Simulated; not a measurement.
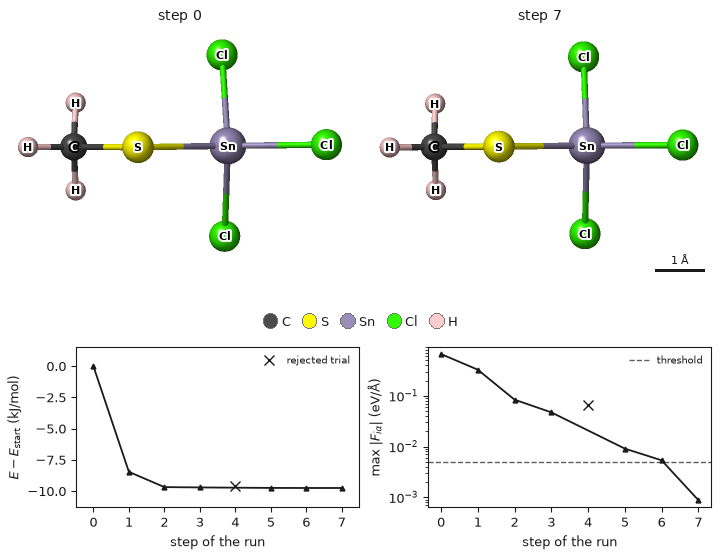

First and last geometry of a relaxation of CH3Cl3SSn, with the history of the run. The picture is a ball-and-stick view, seen face on.

The start comes from PBE-D4/def2-SVP.

Level of theory: RKS PBE0-D4/def2-TZVP. Settings: force threshold 0.005 eV/Å; at most 150 steps.

What do the curves and the structures tell?

Answer. It converged. The atom that moves furthest after the best rigid fit is a Cl atom (0.077 Å). Largest moves by element: Cl 0.077 Å, S 0.048 Å, H 0.037 Å, Sn 0.022 Å, C 0.010 Å. Near-neighbour distances that change, for instance: S–Sn 2.409 → 2.357 Å, Cl–Sn 2.361 → 2.309 Å, Cl–Sn 2.349 → 2.296 Å, C–S 1.841 → 1.820 Å. The energy falls by 9.74 kJ/mol in 6 accepted moves (7 points after the start). Largest force component: 0.67 eV/Å at the start, 0.00087 eV/Å at the end. The line search rejected the trial step at point 4 of the run, counted from 0. The run took 69 s on 4 threads of Arm Neoverse V2 (shared host).

```
step  E − E(0), kJ/mol  largest force component, eV/Å      note
   0              0.00                         0.6664          
   1             -8.45                         0.3275          
   2             -9.67                         0.0840          
   3             -9.69                         0.0472          
   4             -9.58                         0.0661  rejected
   5             -9.73                         0.0091          
   6             -9.74                         0.0053          
   7             -9.74                         0.0009
```
